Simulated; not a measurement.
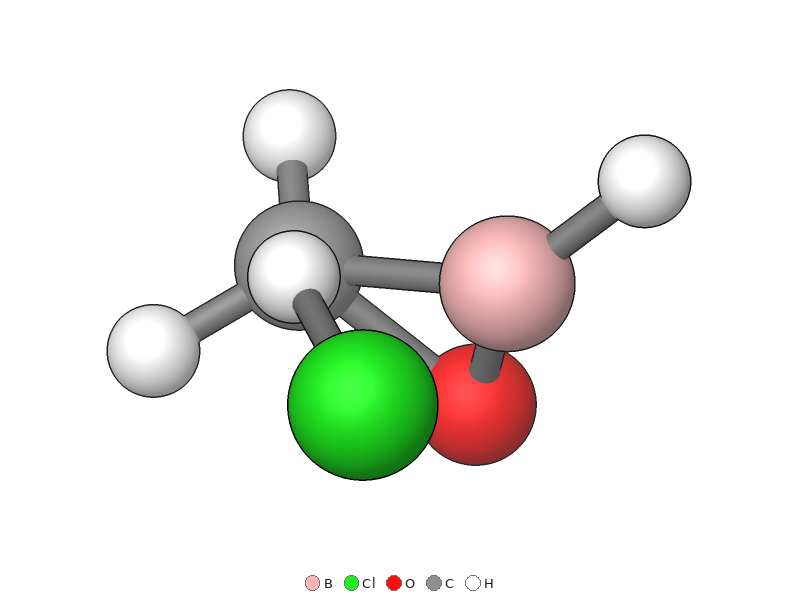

The computed structure is the end point of a PBE0-D4/def2-TZVP saddle-point search. Method: CCSD(T)/CBS estimate, frozen core: MP2 correlation extrapolated from def2-TZVPP and def2-QZVPP, CCSD(T) minus MP2 from the smaller set.

What is the T1 diagnostic?

0.013.
